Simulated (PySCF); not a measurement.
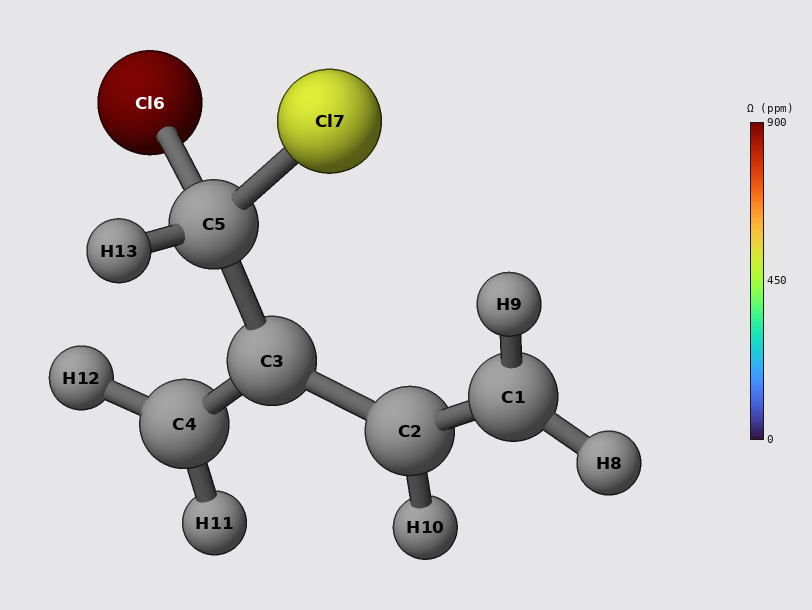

The Cl atoms are coloured by the span of their shielding tensor. Geometry: an image of a reaction path computed with GFN2-xTB, not a minimum. Properties computed with GIAO PBE0/pcSseg-1 NMR shielding, non-relativistic, gas phase (PySCF 2.14.0). Principal shieldings σ11 ≤ σ22 ≤ σ33, span Ω = σ33 − σ11, skew κ = 3(σiso − σ22)/Ω.

**Which Cl atom has the most anisotropic shielding?**

Cl6, with a span of 899 ppm.

Give the shielding tensors of the Cl atoms.

```json
{"atom": "Cl6", "σ11": "103.5", "σ22": "565.8", "σ33": "1002.1", "σiso": "557.1", "Ω": "898.5", "κ": "−0.03"}
{"atom": "Cl7", "σ11": "450.2", "σ22": "691.5", "σ33": "971.9", "σiso": "704.5", "Ω": "521.8", "κ": "0.08"}
```

Shieldings and span in ppm.

Timing: the PBE0/pcSseg-1 NMR shielding run behind this (13 atoms in its input) needed 23 s (wall time) on one thread of Intel Xeon Platinum 8259CL, with a peak memory of 0.76 GiB. The host was shared with other jobs.
